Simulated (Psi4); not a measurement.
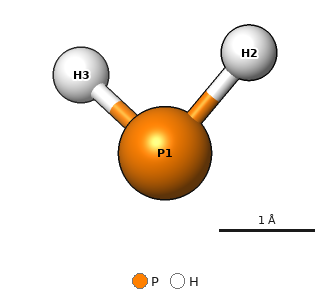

The input geometry (ball-and-stick view, seen at a tilt; atoms are numbered from 1 in the order of the input).

# Single-point calculation of PH2

- system: PH2, multiplicity 2, SMILES [PH2]
- method: TPSSh/def2-SVP, UKS (Psi4 1.11)

The geometry comes from this level: GFN2-xTB.

**The input (input.in)**
```
memory 1.6 GB

molecule m {
  0 2
  P      0.514470    -0.302750     0.252680
  H      0.111510     1.027360     0.172420
  H     -0.625980    -0.724620    -0.425100
  units angstrom
  symmetry c1
}

set basis def2-SVP
set reference uks
set scf_type df
set scf_initial_accelerator none

energy("tpssh")
print_variables()
```

Launch command:
```bash
psi4 input.in input.out -n 1
```

**Log**
```
Psi4 1.11 release

   => Loading Basis Set <=

    Name: DEF2-SVP
    Role: ORBITAL
    Keyword: BASIS

         ---------------------------------------------------------
                                   SCF
                              UKS Reference
                        1 Threads,   1525 MiB Core
         ---------------------------------------------------------

  ==> Geometry <==

    Molecular point group: c1
    Full point group: Cs

    Geometry (in Angstrom), charge = 0, multiplicity = 2:

       Center              X                  Y                   Z               Mass
    ------------   -----------------  -----------------  -----------------  -----------------
         P            0.052466187497    -0.027869368879    -0.000000000000    30.973761998420
         H           -0.338864029108     1.308121537853     0.000000000000     1.007825032230
         H           -1.273593642147    -0.451604611696     0.000000000000     1.007825032230

  Running in c1 symmetry.

  Rotational constants: A =      9.42197  B =      8.42582  C =      4.44805 [cm^-1]
  Rotational constants: A = 282463.67702  B = 252599.59585  C = 133349.10893 [MHz]
  Nuclear repulsion =   11.669271134122123

  Charge       = 0
  Multiplicity = 2
  Electrons    = 17
  Nalpha       = 9
  Nbeta        = 8

  ==> Algorithm <==

  SCF Algorithm Type is DF.
  DIIS enabled.
  MOM disabled.
  Fractional occupation disabled.
  Guess Type is SAD.
  Energy threshold   = 1.00e-06
  Density threshold  = 1.00e-06
  Integral threshold = 1.00e-12

  ==> Primary Basis <==

  Basis Set: DEF2-SVP
    Blend: DEF2-SVP
    Number of shells: 14
    Number of basis functions: 28
    Number of Cartesian functions: 29
    Spherical Harmonics?: true
    Max angular momentum: 2

  ==> DFT Potential <==

   => LibXC <=

    Version 7.1.2

   => Composite Functional: TPSSH <=

    TPSSh Hyb-GGA Exchange-Correlation Functional

    Deriv               =              1
    GGA                 =           TRUE
    Meta                =           TRUE

    Exchange Hybrid     =           TRUE
    MP2 Hybrid          =          FALSE

   => Exchange Functionals <=

    0.9000   Tao, Perdew, Staroverov & Scuseria

   => Exact (HF) Exchange <=

    0.1000               HF

   => Correlation Functionals <=

    1.0000   Tao, Perdew, Staroverov & Scuseria

   => LibXC Density Thresholds  <==

    XC_HYB_MGGA_XC_TPSSH:  1.00E-15

   => Molecular Quadrature <=

    Radial Scheme          =       TREUTLER
    Pruning Scheme         =           NONE
    Nuclear Scheme         =       TREUTLER

    Blocking Scheme        =         OCTREE
    BS radius alpha        =              1
    Pruning alpha          =              1
    Radial Points          =             75
    Spherical Points       =            302
    Total Points           =          65054
    Total Blocks           =            549
    Max Points             =            256
    Max Functions          =             28
    Weights Tolerance      =       1.00E-15

   => Loading Basis Set <=

    Name: (DEF2-SVP AUX)
    Role: JKFIT
    Keyword: DF_BASIS_SCF

  ==> Integral Setup <==

  DFHelper Memory: AOs need 0.001 GiB; user supplied 0.992 GiB.
  SCF_SUBTYPE=INCORE selected. In-core MEM_DF algorithm will be used.
  Using in-core AOs.

  ==> MemDFJK: Density-Fitted J/K Matrices <==

    J tasked:                   Yes
    K tasked:                   Yes
    wK tasked:                   No
    Memory [MiB]:              1015
    Algorithm:                 Core
    Schwarz Cutoff:           1E-12
    Mask sparsity (%):       0.0000
    Fitting Condition:        1E-10

   => Auxiliary Basis Set <=

  Basis Set: (DEF2-SVP AUX)
    Blend: DEF2-UNIVERSAL-JKFIT
    Number of shells: 50
    Number of basis functions: 164
    Number of Cartesian functions: 195
    Spherical Harmonics?: true
    Max angular momentum: 4

  Cached 100.0% of DFT collocation blocks in 0.126 [GiB].

  Minimum eigenvalue in the overlap matrix is 2.7753686075E-02.
  Reciprocal condition number of the overlap matrix is 7.5442746630E-03.
    Using symmetric orthogonalization.

  ==> Pre-Iterations <==

  SCF Guess: Superposition of Atomic Densities via on-the-fly atomic UHF (no occupation information).

   -------------------------
    Irrep   Nso     Nmo
   -------------------------
     A         28      28
   -------------------------
    Total      28      28
   -------------------------

  ==> Iterations <==

                           Total Energy        Delta E     RMS |[F,P]|

   @DF-UKS iter SAD:  -342.14544293239925   -3.42145e+02   0.00000e+00
   @DF-UKS iter   1:  -342.39533906554317   -2.49896e-01   6.04941e-03 DIIS
   @DF-UKS iter   2:  -342.40886012971686   -1.35211e-02   3.67748e-03 DIIS
   @DF-UKS iter   3:  -342.41563710197187   -6.77697e-03   3.45403e-04 DIIS
   @DF-UKS iter   4:  -342.41571382923064   -7.67273e-05   1.40170e-04 DIIS
   @DF-UKS iter   5:  -342.41572806847574   -1.42392e-05   1.94526e-05 DIIS
   @DF-UKS iter   6:  -342.41572844954430   -3.81069e-07   4.29603e-06 DIIS
   @DF-UKS iter   7:  -342.41572847667783   -2.71335e-08   9.38230e-07 DIIS
  Energy and wave function converged.

  ==> Post-Iterations <==

   Electrons on quadrature grid:
      Nalpha   =    9.0000008731 ; deviation = 8.731e-07
      Nbeta    =    8.0000009755 ; deviation = 9.755e-07
      Ntotal   =   17.0000018486 ; deviation = 1.849e-06

   @Spin Contamination Metric:   5.554981964E-03
   @S^2 Expected:                7.500000000E-01
   @S^2 Observed:                7.555549820E-01
   @S   Expected:                5.000000000E-01
   @S   Observed:                5.000000000E-01

    Orbital Energies [Eh]
    ---------------------

    Alpha Occupied:

       1A    -76.922419     2A     -6.494448     3A     -4.653204
       4A     -4.647176     5A     -4.643646     6A     -0.623601
       7A     -0.379522     8A     -0.297134     9A     -0.240811

    Alpha Virtual:

      10A      0.031773    11A      0.059845    12A      0.275863
      13A      0.319733    14A      0.377705    15A      0.491480
      16A      0.492071    17A      0.499104    18A      0.535662
      19A      0.644502    20A      0.657910    21A      0.806232
      22A      0.970826    23A      1.491459    24A      1.518012
      25A      1.616929    26A      1.697476    27A      2.166741
      28A      2.218206

    Beta Occupied:

       1A    -76.918290     2A     -6.490236     3A     -4.644534
       4A     -4.641260     5A     -4.639862     6A     -0.593066
       7A     -0.374234     8A     -0.281455

    Beta Virtual:

       9A     -0.125858    10A      0.041110    11A      0.078726
      12A      0.304145    13A      0.322186    14A      0.407059
      15A      0.508882    16A      0.550941    17A      0.558010
      18A      0.585461    19A      0.657686    20A      0.677020
      21A      0.856320    22A      0.995858    23A      1.504421
      24A      1.536571    25A      1.638589    26A      1.710142
      27A      2.187114    28A      2.241746

    Final Occupation by Irrep:
              A
    DOCC [     8 ]
    SOCC [     1 ]
    NA   [     9 ]
    NB   [     8 ]

  @DF-UKS Final Energy:  -342.41572847667783

   => Energetics <=

    Nuclear Repulsion Energy =             11.6692711341221234
    One-Electron Energy =                -495.9445351753586237
    Two-Electron Energy =                 163.5016265359672332
    DFT Exchange-Correlation Energy =     -21.6420909714085603
    Empirical Dispersion Energy =           0.0000000000000000
    VV10 Nonlocal Energy =                  0.0000000000000000
    Total Energy =                       -342.4157284766777707

  UHF NO Occupations:
  HONO-2 :    7  A 1.9997298
  HONO-1 :    8  A 1.9975738
  HONO-0 :    9  A 1.0000000
  LUNO+0 :   10  A 0.0024262
  LUNO+1 :   11  A 0.0002702
  LUNO+2 :   12  A 0.0000837
  LUNO+3 :   13  A 0.0000002

Computation Completed

Properties will be evaluated at   0.000000,   0.000000,   0.000000 [a0]

Properties computed using the SCF density matrix

 Multipole Moments:

 ------------------------------------------------------------------------------------
     Multipole            Electronic (a.u.)      Nuclear  (a.u.)        Total (a.u.)
 ------------------------------------------------------------------------------------

 L = 1.  Multiply by 2.5417464519 to convert [e a0] to [Debye]
 Dipole X            :          1.2540373           -1.5599025           -0.3058653
 Dipole Y            :         -0.6661342            0.8286003            0.1624661
 Dipole Z            :         -0.0000000            0.0000000           -0.0000000
 Magnitude           :                                                    0.3463362

 ------------------------------------------------------------------------------------

	total time  =          4 seconds =       0.07 minutes

  Variable Map:
  ----------------------------------------------------------------------------
  "CURRENT ENERGY"              =>    -342.415728476678
  "CURRENT REFERENCE ENERGY"    =>    -342.415728476678
  "DD SOLVATION ENERGY"         =>       0.000000000000
  "DFT FUNCTIONAL TOTAL ENERGY" =>    -342.415728476678
  "DFT TOTAL ENERGY"            =>    -342.415728476678
  "DFT VV10 ENERGY"             =>       0.000000000000
  "DFT XC ENERGY"               =>     -21.642090971409
  "GRID ELECTRONS ALPHA"        =>       9.000000873150
  "GRID ELECTRONS BETA"         =>       8.000000975468
  "GRID ELECTRONS TOTAL"        =>      17.000001848617
  "NUCLEAR REPULSION ENERGY"    =>      11.669271134122
  "ONE-ELECTRON ENERGY"         =>    -495.944535175359
  "PCM POLARIZATION ENERGY"     =>       0.000000000000
  "PE ENERGY"                   =>       0.000000000000
  "SCF ITERATION ENERGY"        =>    -342.415728476678
  "SCF ITERATIONS"              =>       7.000000000000
  "SCF TOTAL ENERGY"            =>    -342.415728476678
  "TWO-ELECTRON ENERGY"         =>     163.501626535967
  "XC GRID RADIAL POINTS"       =>      75.000000000000
  "XC GRID SPHERICAL POINTS"    =>     302.000000000000
  "XC GRID TOTAL POINTS"        =>   65054.000000000000

  Array Variable Map:
  ----------------------------------------------------------------------------
  "CURRENT DIPOLE"              =>      -0.305865254059 ... -0.000000000000 1 by 3
  "SCF DIPOLE"                  =>      -0.305865254059 ... -0.000000000000 1 by 3
  "SCF TOTAL ENERGIES"          =>    -342.145442932399 ... -342.415728476678 1 by 8

    Psi4 run time: 0:00:04.24
```

**Summary**

- outcome: converged
- total energy: −342.415728 hartree
- basis functions: 28
- ⟨S²⟩: 0.756
- dipole moment: 0.88 D
- hardware: 1 thread of Intel Xeon @ 2.60GHz (Ice Lake), 24 GiB of memory available, shared host
- wall time: 5.4 s
- peak memory: 0.3 GiB
